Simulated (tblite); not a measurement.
**Run report: C3H6F2SSi, geometry relaxation (part 1 of 2)**

The run: geometry relaxation of C3H6F2SSi. Method and program: GFN2-xTB geometry optimisation, gas phase (tblite 0.8.0).

It belongs to a series of runs on one base structure; here: C-C bond made double.

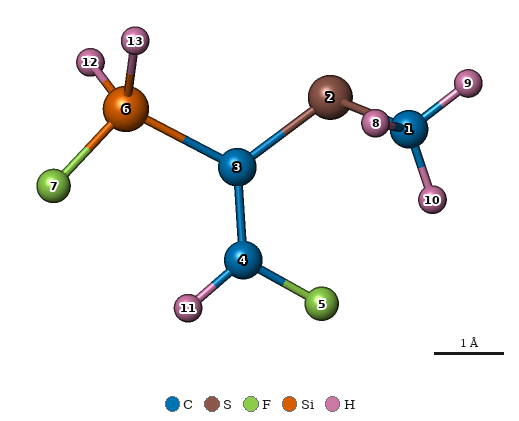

*The starting structure (ball-and-stick view, seen at a tilt; atoms are numbered from 1 in the order of the input).*

**Input**
```
{"job": {"kind": "relax", "xc": "GFN2-xTB", "basis": "xTB"}, "charge": 0, "multiplicity": 1}
C      2.126600    -0.346400    -0.625300
S      1.275400     0.309700     0.833800
C     -0.359600     0.381000     0.281700
C     -0.736300     1.156600    -0.765900
F      0.133800     1.902100    -1.448000
Si    -1.611600    -0.608600     1.237800
F     -3.004600    -0.522700     0.449800
H      1.648600    -1.263800    -0.958100
H      3.164100    -0.565900    -0.371200
H      2.105400     0.386200    -1.432400
H     -1.738500     1.265200    -1.157600
H     -1.803900    -0.059100     2.607600
H     -1.203800    -2.033700     1.330100
```

The first line tells a small driver script what to run in tblite; the rest is the geometry in Å.

Machine: 1 CPU thread, shared host.

Launched with:
```bash
OMP_NUM_THREADS=1 python <driver script> task.json out
```

**Log**
```
step      E/eV     max force
  0    -651.50285    2.556
  1    -651.58095    1.706
  2    -651.60949    0.238
  3    -651.61364    0.160
  4    -651.61701    0.137
  5    -651.61968    0.170
  6    -651.62294    0.137
  7    -651.62478    0.104
  8    -651.62583    0.092
  9    -651.62667    0.080
 10    -651.62762    0.092
 11    -651.62845    0.074
 12    -651.62904    0.078
 13    -651.62955    0.069
 14    -651.63020    0.075
 15    -651.63091    0.074
 16    -651.63147    0.051
 17    -651.63183    0.050
 18    -651.63216    0.051
 19    -651.63261    0.063
 20    -651.63319    0.065
 21    -651.63384    0.063
 22    -651.63448    0.065
 23    -651.63517    0.068
 24    -651.63595    0.081
 25    -651.63681    0.095
 26    -651.63769    0.095
 27    -651.63857    0.103
 28    -651.63942    0.094
 29    -651.64022    0.085
 30    -651.64104    0.083
 31    -651.64193    0.088
 32    -651.64287    0.090
 33    -651.64386    0.085
 34    -651.64500    0.102
 35    -651.64656    0.132
 36    -651.64913    0.173
 37    -651.65312    0.240
 38    -651.65748    0.222
 39    -651.66037    0.173
 40    -651.65976    0.293
 41    -651.66440    0.136
 42    -651.66609    0.116
 43    -651.67018    0.161
 44    -651.67259    0.166
 45    -651.67498    0.142
 46    -651.67693    0.105
 47    -651.67919    0.116
 48    -651.68109    0.144
 49    -651.68250    0.109
 50    -651.68372    0.076
 51    -651.68535    0.087
 52    -651.68732    0.112
 53    -651.69126    0.142
 54    -651.69519    0.142
 55    -651.69651    0.246
 56    -651.69980    0.134
 57    -651.70105    0.094
 58    -651.70297    0.114
 59    -651.70454    0.124
 60    -651.70609    0.058
 61    -651.70651    0.042
 62    -651.70673    0.034
 63    -651.70699    0.036
 64    -651.70727    0.038
 65    -651.70746    0.029
 66    -651.70756    0.032
 67    -651.70764    0.025
 68    -651.70773    0.020
 69    -651.70784    0.022
 70    -651.70793    0.024
 71    -651.70799    0.019
 72    -651.70802    0.017
 73    -651.70805    0.013
 74    -651.70807    0.015
 75    -651.70811    0.019
 76    -651.70815    0.022
 77    -651.70820    0.023
 78    -651.70824    0.017
 79    -651.70829    0.017
 80    -651.70835    0.019
 81    -651.70843    0.022
 82    -651.70855    0.029
 83    -651.70867    0.029
 84    -651.70876    0.022
 85    -651.70884    0.022
 86    -651.70890    0.023
 87    -651.70896    0.019
 88    -651.70901    0.014
 89    -651.70904    0.013
 90    -651.70906    0.013
 91    -651.70909    0.014
 92    -651.70913    0.021
 93    -651.70920    0.029
 94    -651.70927    0.037
 95    -651.70934    0.027
 96    -651.70937    0.009
```

**Trajectory as extended XYZ (Å, eV, eV/Å), 36 of the 97 frames kept, from step=0 to step=96**
```
13
Properties=species:S:1:pos:R:3:forces:R:3 step=0 energy=-651.50285
C     2.1266   -0.3464   -0.6253    0.2110   0.0010  -0.5720
S     1.2754    0.3097    0.8338    1.2150  -0.1790   0.6720
C    -0.3596    0.3810    0.2817   -1.5200   1.0790  -1.7490
C    -0.7363    1.1566   -0.7659    0.3500  -0.7750   1.1270
F     0.1338    1.9021   -1.4480    0.2110   0.1580  -0.2420
Si   -1.6116   -0.6086    1.2378    0.1160  -0.5600   1.1530
F    -3.0046   -0.5227    0.4498   -0.1040   0.0090  -0.0720
H     1.6486   -1.2638   -0.9581   -0.0980  -0.0200   0.0910
H     3.1641   -0.5659   -0.3712   -0.2060   0.1450   0.1760
H     2.1054    0.3862   -1.4324    0.0170  -0.0210   0.0910
H    -1.7385    1.2652   -1.1576    0.0280  -0.1740   0.1070
H    -1.8039   -0.0591    2.6076   -0.0170  -0.1360  -0.5920
H    -1.2038   -2.0337    1.3301   -0.2040   0.4730  -0.1920
13
Properties=species:S:1:pos:R:3:forces:R:3 step=3 energy=-651.61364
C     2.1317   -0.3482   -0.6393   -0.0080   0.0050  -0.0520
S     1.3043    0.3022    0.8485   -0.0160  -0.1170  -0.0350
C    -0.3894    0.3916    0.2630    0.0220   0.0640   0.0250
C    -0.7338    1.1571   -0.7628    0.0740  -0.0190   0.0790
F     0.1382    1.9047   -1.4542    0.0550   0.0360  -0.0960
Si   -1.6105   -0.6228    1.2667    0.0050  -0.0030   0.0290
F    -3.0019   -0.5237    0.4524    0.1020  -0.0440   0.1150
H     1.6442   -1.2649   -0.9549   -0.0670  -0.0260   0.0250
H     3.1592   -0.5608   -0.3647    0.0070   0.0540   0.0770
H     2.1058    0.3892   -1.4326    0.0050   0.0700  -0.0410
H    -1.7359    1.2580   -1.1527   -0.0400  -0.0830   0.0110
H    -1.8059   -0.0612    2.5908   -0.0830   0.0700  -0.0130
H    -1.2105   -2.0205    1.3221   -0.0570  -0.0070  -0.1250
13
Properties=species:S:1:pos:R:3:forces:R:3 step=5 energy=-651.61968
C     2.1319   -0.3486   -0.6449   -0.0170   0.0330  -0.0130
S     1.3067    0.2922    0.8479   -0.0780  -0.0620  -0.0160
C    -0.3900    0.3949    0.2667    0.0970   0.0760  -0.0050
C    -0.7295    1.1600   -0.7621   -0.0060  -0.0410   0.0500
F     0.1417    1.9065   -1.4613   -0.0320  -0.0480  -0.0110
Si   -1.6091   -0.6246    1.2730    0.1390   0.0910  -0.0380
F    -2.9945   -0.5273    0.4613   -0.0750  -0.0290   0.0130
H     1.6389   -1.2666   -0.9526    0.0050   0.0230  -0.0170
H     3.1586   -0.5559   -0.3581   -0.0270   0.0290   0.0040
H     2.1063    0.3950   -1.4359    0.0050  -0.0190   0.0130
H    -1.7370    1.2504   -1.1505    0.0800  -0.0460   0.0300
H    -1.8126   -0.0560    2.5876   -0.0750   0.0860   0.0850
H    -1.2157   -2.0195    1.3111   -0.0140  -0.0930  -0.0930
13
Properties=species:S:1:pos:R:3:forces:R:3 step=8 energy=-651.62583
C     2.1301   -0.3465   -0.6506   -0.0180   0.0150   0.0490
S     1.3047    0.2752    0.8481    0.0500   0.0220   0.0740
C    -0.3819    0.4041    0.2726    0.0030  -0.0190   0.0290
C    -0.7240    1.1610   -0.7593    0.0070  -0.0210  -0.0130
F     0.1417    1.9025   -1.4705   -0.0160  -0.0430  -0.0140
Si   -1.5972   -0.6186    1.2779   -0.0380   0.0060   0.0130
F    -2.9918   -0.5344    0.4742   -0.0190  -0.0030   0.0160
H     1.6347   -1.2651   -0.9534    0.0540   0.0300  -0.0680
H     3.1544   -0.5475   -0.3516   -0.0120  -0.0100  -0.0520
H     2.1071    0.3997   -1.4387   -0.0110  -0.0240   0.0170
H    -1.7312    1.2371   -1.1451    0.0080  -0.0010   0.0040
H    -1.8276   -0.0419    2.5905   -0.0070   0.0130  -0.0090
H    -1.2233   -2.0251    1.2882    0.0000   0.0360  -0.0470
13
Properties=species:S:1:pos:R:3:forces:R:3 step=11 energy=-651.62845
C     2.1270   -0.3430   -0.6458    0.0280  -0.0100  -0.0180
S     1.3094    0.2719    0.8587   -0.0010   0.0080  -0.0130
C    -0.3769    0.4061    0.2790   -0.0140  -0.0100   0.0340
C    -0.7206    1.1558   -0.7579    0.0240  -0.0370   0.0280
F     0.1396    1.8937   -1.4768    0.0400  -0.0140  -0.0340
Si   -1.5972   -0.6142    1.2808   -0.0620  -0.0200   0.0110
F    -2.9956   -0.5375    0.4812    0.0000   0.0170   0.0130
H     1.6412   -1.2601   -0.9644   -0.0180  -0.0150  -0.0040
H     3.1520   -0.5460   -0.3572    0.0550  -0.0120  -0.0040
H     2.1052    0.3987   -1.4364   -0.0270   0.0660   0.0190
H    -1.7273    1.2314   -1.1420   -0.0360  -0.0160   0.0060
H    -1.8351   -0.0338    2.5916    0.0090  -0.0130  -0.0240
H    -1.2260   -2.0225    1.2714    0.0020   0.0560  -0.0130
13
Properties=species:S:1:pos:R:3:forces:R:3 step=14 energy=-651.63020
C     2.1291   -0.3417   -0.6458    0.0210   0.0050  -0.0280
S     1.3131    0.2690    0.8640   -0.0090  -0.0310  -0.0410
C    -0.3751    0.4067    0.2881    0.0060   0.0120  -0.0190
C    -0.7164    1.1488   -0.7555   -0.0230   0.0060  -0.0200
F     0.1423    1.8828   -1.4846   -0.0090  -0.0690   0.0280
Si   -1.6033   -0.6122    1.2843    0.0260   0.0410  -0.0290
F    -3.0004   -0.5371    0.4875   -0.0570   0.0310  -0.0260
H     1.6434   -1.2576   -0.9722   -0.0080   0.0180   0.0300
H     3.1567   -0.5458   -0.3621    0.0020   0.0080  -0.0140
H     2.1003    0.4071   -1.4310   -0.0010   0.0330   0.0390
H    -1.7265    1.2240   -1.1376    0.0400  -0.0190   0.0280
H    -1.8400   -0.0290    2.5904   -0.0030  -0.0030   0.0400
H    -1.2277   -2.0146    1.2569    0.0140  -0.0310   0.0120
13
Properties=species:S:1:pos:R:3:forces:R:3 step=16 energy=-651.63147
C     2.1329   -0.3405   -0.6481   -0.0160   0.0250   0.0060
S     1.3149    0.2647    0.8643    0.0150  -0.0480   0.0080
C    -0.3734    0.4076    0.2941    0.0100  -0.0120  -0.0310
C    -0.7140    1.1424   -0.7540   -0.0180   0.0140  -0.0220
F     0.1450    1.8687   -1.4893    0.0010  -0.0460   0.0070
Si   -1.6083   -0.6079    1.2845    0.0180   0.0210  -0.0120
F    -3.0082   -0.5335    0.4903   -0.0150   0.0360  -0.0120
H     1.6442   -1.2546   -0.9759    0.0110   0.0310   0.0150
H     3.1620   -0.5455   -0.3673   -0.0350   0.0220  -0.0230
H     2.0960    0.4180   -1.4233    0.0310  -0.0010   0.0080
H    -1.7243    1.2168   -1.1321    0.0060  -0.0050   0.0040
H    -1.8435   -0.0264    2.5920   -0.0060  -0.0130   0.0300
H    -1.2277   -2.0094    1.2470   -0.0010  -0.0260   0.0230
13
Properties=species:S:1:pos:R:3:forces:R:3 step=19 energy=-651.63261
C     2.1337   -0.3361   -0.6487   -0.0060   0.0150   0.0070
S     1.3169    0.2555    0.8665   -0.0290  -0.0160   0.0380
C    -0.3708    0.4059    0.2951   -0.0050  -0.0300   0.0100
C    -0.7135    1.1378   -0.7541    0.0240  -0.0280   0.0150
F     0.1484    1.8530   -1.4937    0.0200   0.0150  -0.0490
Si   -1.6114   -0.6034    1.2836   -0.0200  -0.0330   0.0270
F    -3.0147   -0.5251    0.4914    0.0500   0.0340   0.0170
H     1.6459   -1.2487   -0.9776   -0.0080   0.0020  -0.0250
H     3.1627   -0.5423   -0.3742    0.0140   0.0130   0.0080
H     2.0968    0.4271   -1.4173    0.0160   0.0180  -0.0320
H    -1.7238    1.2112   -1.1283   -0.0270   0.0110  -0.0200
H    -1.8465   -0.0271    2.5963    0.0010  -0.0280  -0.0200
H    -1.2284   -2.0073    1.2434   -0.0290   0.0270   0.0240
13
Properties=species:S:1:pos:R:3:forces:R:3 step=22 energy=-651.63448
C     2.1344   -0.3248   -0.6495    0.0320  -0.0110  -0.0140
S     1.3158    0.2334    0.8768   -0.0460   0.0160  -0.0240
C    -0.3674    0.3976    0.2983   -0.0250   0.0120   0.0210
C    -0.7093    1.1256   -0.7548    0.0180  -0.0390  -0.0160
F     0.1563    1.8241   -1.5096   -0.0420   0.0020  -0.0080
Si   -1.6178   -0.5993    1.2872    0.0170  -0.0060   0.0160
F    -3.0188   -0.5025    0.4959    0.0180   0.0230  -0.0010
H     1.6478   -1.2357   -0.9854    0.0000   0.0170  -0.0610
H     3.1652   -0.5329   -0.3850    0.0320  -0.0010   0.0450
H     2.1016    0.4470   -1.4110   -0.0310   0.0040   0.0080
H    -1.7239    1.2022   -1.1237    0.0630   0.0140  -0.0020
H    -1.8526   -0.0331    2.6020    0.0010  -0.0050   0.0130
H    -1.2357   -2.0010    1.2411   -0.0370  -0.0260   0.0230
13
Properties=species:S:1:pos:R:3:forces:R:3 step=25 energy=-651.63681
C     2.1396   -0.3138   -0.6520    0.0000  -0.0080   0.0000
S     1.3082    0.2112    0.8840    0.0780  -0.0020  -0.0550
C    -0.3677    0.3895    0.3045    0.0120   0.0270  -0.0190
C    -0.7019    1.1061   -0.7586   -0.0300   0.0200  -0.0320
F     0.1591    1.7940   -1.5290    0.0010  -0.0170   0.0280
Si   -1.6230   -0.5971    1.2944    0.0070   0.0150   0.0020
F    -3.0186   -0.4724    0.5004   -0.0280   0.0040  -0.0160
H     1.6506   -1.2181   -1.0049    0.0470   0.0230  -0.0450
H     3.1721   -0.5222   -0.3884   -0.0370  -0.0010   0.0310
H     2.1027    0.4690   -1.4032   -0.0110  -0.0040   0.0530
H    -1.7160    1.1955   -1.1209   -0.0110  -0.0130  -0.0160
H    -1.8584   -0.0416    2.6111    0.0050   0.0230   0.0550
H    -1.2511   -1.9994    1.2449   -0.0340  -0.0670   0.0140
13
Properties=species:S:1:pos:R:3:forces:R:3 step=27 energy=-651.63857
C     2.1443   -0.3053   -0.6540   -0.0170  -0.0010  -0.0030
S     1.3075    0.1931    0.8857    0.0610   0.0060  -0.0100
C    -0.3667    0.3852    0.3087    0.0260  -0.0080  -0.0180
C    -0.6976    1.0899   -0.7634   -0.0260   0.0310   0.0180
F     0.1616    1.7670   -1.5435    0.0500   0.0060   0.0060
Si   -1.6274   -0.5940    1.3006   -0.0240  -0.0090   0.0110
F    -3.0209   -0.4470    0.5032    0.0070  -0.0130   0.0120
H     1.6573   -1.2016   -1.0264    0.0460  -0.0260  -0.0340
H     3.1759   -0.5138   -0.3887   -0.0270  -0.0080   0.0140
H     2.1021    0.4879   -1.3919    0.0300   0.0360   0.0250
H    -1.7103    1.1886   -1.1198   -0.0930  -0.0270  -0.0360
H    -1.8629   -0.0466    2.6232    0.0200   0.0130   0.0070
H    -1.2673   -2.0029    1.2487   -0.0550   0.0020   0.0080
13
Properties=species:S:1:pos:R:3:forces:R:3 step=30 energy=-651.64104
C     2.1495   -0.2940   -0.6586    0.0160   0.0030  -0.0190
S     1.3119    0.1696    0.8864   -0.0800   0.0150   0.0140
C    -0.3633    0.3776    0.3118   -0.0250  -0.0360   0.0010
C    -0.6959    1.0727   -0.7679   -0.0130   0.0040   0.0330
F     0.1696    1.7306   -1.5608   -0.0270   0.0050   0.0280
Si   -1.6345   -0.5901    1.3102    0.0160   0.0150  -0.0060
F    -3.0232   -0.4144    0.5089    0.0110  -0.0240   0.0300
H     1.6726   -1.1830   -1.0600    0.0220  -0.0270  -0.0110
H     3.1781   -0.5035   -0.3872    0.0270  -0.0180  -0.0160
H     2.1065    0.5190   -1.3732    0.0630   0.0350  -0.0120
H    -1.7121    1.1751   -1.1226    0.0160  -0.0290   0.0000
H    -1.8656   -0.0519    2.6398    0.0320   0.0080  -0.0420
H    -1.2981   -2.0071    1.2554   -0.0590   0.0490   0.0000
13
Properties=species:S:1:pos:R:3:forces:R:3 step=33 energy=-651.64386
C     2.1563   -0.2852   -0.6655    0.0370   0.0180   0.0140
S     1.3062    0.1539    0.8844   -0.0100  -0.0460  -0.0450
C    -0.3651    0.3658    0.3115   -0.0310  -0.0010  -0.0080
C    -0.6992    1.0618   -0.7675   -0.0030  -0.0280  -0.0340
F     0.1717    1.7062   -1.5673   -0.0660   0.0190   0.0380
Si   -1.6377   -0.5859    1.3182   -0.0150   0.0140  -0.0090
F    -3.0221   -0.3926    0.5178   -0.0660  -0.0070   0.0030
H     1.6926   -1.1721   -1.0926    0.0060   0.0790   0.0310
H     3.1821   -0.4989   -0.3839    0.0220  -0.0050  -0.0210
H     2.1233    0.5487   -1.3586    0.0540  -0.0490  -0.0040
H    -1.7147    1.1595   -1.1285    0.0530  -0.0130   0.0290
H    -1.8591   -0.0537    2.6486    0.0290   0.0480   0.0140
H    -1.3389   -2.0071    1.2656   -0.0090  -0.0280  -0.0100
13
Properties=species:S:1:pos:R:3:forces:R:3 step=36 energy=-651.64913
C     2.1808   -0.2557   -0.6758    0.0230   0.0110   0.0290
S     1.2929    0.0970    0.8793    0.1470  -0.0710  -0.0260
C    -0.3704    0.3374    0.3163    0.0570  -0.0340  -0.0200
C    -0.6998    1.0186   -0.7719    0.0140  -0.0460  -0.0180
F     0.1680    1.6387   -1.5875    0.0530   0.0960  -0.0630
Si   -1.6573   -0.5715    1.3347   -0.1310  -0.0900   0.0220
F    -3.0414   -0.3355    0.5425   -0.0480   0.0130   0.0340
H     1.7340   -1.1218   -1.1590   -0.0390   0.0950   0.0210
H     3.2017   -0.4851   -0.3912    0.0340   0.0010   0.0560
H     2.1677    0.6136   -1.3240    0.0160  -0.0470  -0.0100
H    -1.7096    1.1173   -1.1286   -0.1690   0.0240  -0.0260
H    -1.8460   -0.0470    2.6730    0.0270   0.0670   0.0090
H    -1.4250   -2.0054    1.2744    0.0170  -0.0190  -0.0080
13
Properties=species:S:1:pos:R:3:forces:R:3 step=38 energy=-651.65748
C     2.2228   -0.2129   -0.6886    0.0340  -0.0210   0.0290
S     1.2847    0.0092    0.8612    0.1210  -0.0160   0.0350
C    -0.3779    0.2901    0.3168    0.0890  -0.1380  -0.0300
C    -0.7048    0.9544   -0.7829   -0.0310  -0.0380   0.0320
F     0.1597    1.5583   -1.6122    0.1070   0.0920  -0.1230
Si   -1.6970   -0.5588    1.3583   -0.0490  -0.0940   0.0130
F    -3.0784   -0.2558    0.5805    0.0150   0.0250   0.0940
H     1.7930   -1.0367   -1.2494   -0.0770   0.0340  -0.0340
H     3.2349   -0.4689   -0.3949    0.0230  -0.0180   0.1180
H     2.2427    0.6973   -1.2750   -0.0480   0.0330   0.0010
H    -1.7156    1.0585   -1.1314   -0.2120   0.0560  -0.0320
H    -1.8157   -0.0271    2.7077    0.0060   0.0350  -0.1030
H    -1.5529   -2.0074    1.2922    0.0210   0.0500   0.0000
13
Properties=species:S:1:pos:R:3:forces:R:3 step=41 energy=-651.66440
C     2.2453   -0.1964   -0.6930    0.0190  -0.0130   0.0030
S     1.2886   -0.0291    0.8493   -0.0540   0.0310   0.0440
C    -0.3791    0.2587    0.3088    0.0250  -0.1020  -0.0870
C    -0.7117    0.9274   -0.7899   -0.0320   0.0090  -0.0180
F     0.1561    1.5373   -1.6231   -0.0610  -0.0420   0.0190
Si   -1.7148   -0.5609    1.3687    0.1140   0.0240  -0.0690
F    -3.0934   -0.2217    0.6033    0.0000   0.0270   0.0880
H     1.8146   -0.9945   -1.2888   -0.0290  -0.0060  -0.0290
H     3.2503   -0.4649   -0.3837   -0.0020  -0.0370   0.0540
H     2.2776    0.7296   -1.2544   -0.0440   0.0560   0.0440
H    -1.7304    1.0389   -1.1361    0.0490   0.0300   0.0500
H    -1.7966   -0.0138    2.7146   -0.0090   0.0260  -0.0990
H    -1.6109   -2.0101    1.3064    0.0250  -0.0040  -0.0010
13
Properties=species:S:1:pos:R:3:forces:R:3 step=44 energy=-651.67259
C     2.2638   -0.1821   -0.6944   -0.0930   0.0120   0.0170
S     1.2842   -0.0592    0.8479    0.0430  -0.0130  -0.1440
C    -0.3746    0.2164    0.2888   -0.0350   0.0330  -0.0280
C    -0.7175    0.9024   -0.7958    0.0400  -0.0110  -0.0360
F     0.1457    1.5084   -1.6348   -0.0220  -0.0050  -0.0250
Si   -1.7145   -0.5594    1.3659   -0.0220  -0.0400  -0.0220
F    -3.1056   -0.1864    0.6394    0.0200   0.0220   0.0390
H     1.8278   -0.9577   -1.3238    0.0740   0.0860   0.0860
H     3.2620   -0.4663   -0.3703   -0.0730  -0.0090  -0.0430
H     2.2982    0.7659   -1.2275   -0.0040  -0.0850   0.1420
H    -1.7373    1.0264   -1.1298    0.0080   0.0040   0.0370
H    -1.7847    0.0018    2.7030    0.0270   0.0440  -0.0200
H    -1.6519   -2.0097    1.3136    0.0350  -0.0380  -0.0030
13
Properties=species:S:1:pos:R:3:forces:R:3 step=47 energy=-651.67919
C     2.2885   -0.1524   -0.6932   -0.0410  -0.0080   0.0040
S     1.2831   -0.1231    0.8287   -0.0680  -0.0280  -0.0300
C    -0.3737    0.1617    0.2688   -0.0470   0.0440   0.0560
C    -0.7201    0.8511   -0.8114   -0.0160   0.0180  -0.0100
F     0.1325    1.4496   -1.6643    0.0200  -0.0020  -0.0620
Si   -1.7328   -0.5579    1.3681   -0.0090  -0.0370   0.0220
F    -3.1346   -0.1211    0.6945    0.1130  -0.0240   0.0120
H     1.8642   -0.8822   -1.3778    0.0360   0.0100   0.0200
H     3.2774   -0.4642   -0.3677   -0.0400  -0.0040  -0.0420
H     2.3388    0.8243   -1.1646   -0.0050  -0.0090   0.0990
H    -1.7461    0.9953   -1.1148   -0.0030   0.0000  -0.0250
H    -1.7608    0.0331    2.6967    0.0490  -0.0150  -0.0490
H    -1.7207   -2.0138    1.3192    0.0110   0.0550   0.0050
```

Time and hardware: the GFN2-xTB geometry optimisation behind this (13 atoms in its input) took 1 s of wall time on one thread of Arm Neoverse N1, with a peak memory of 0.18 GiB. The machine was shared with other jobs, which can slow a run.
